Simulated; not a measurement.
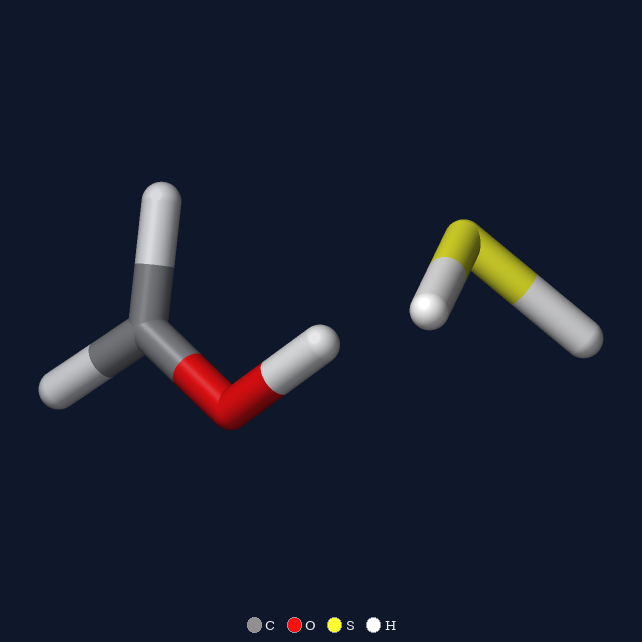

State: charge +1, singlet. Computed geometry: PBE0-D4/def2-TZVP optimisation. No frequency run is at hand to confirm it as a minimum. Method: RKS PBE0-D4/def2-TZVPP.

Predict the main results.

The species is CH₅OS⁺.
- HOMO energy (Kohn–Sham orbital): −13.68 eV
- LUMO energy (Kohn–Sham orbital): −8.26 eV
- HOMO–LUMO gap: 5.42 eV
- dispersion correction: −6.5 kJ/mol

The PBE0-D4/def2-TZVPP run behind this (8 atoms in its input) needed 3.2 s of wall time on 2 threads of Arm Neoverse N1. The host was shared with other jobs. The program was a development build.
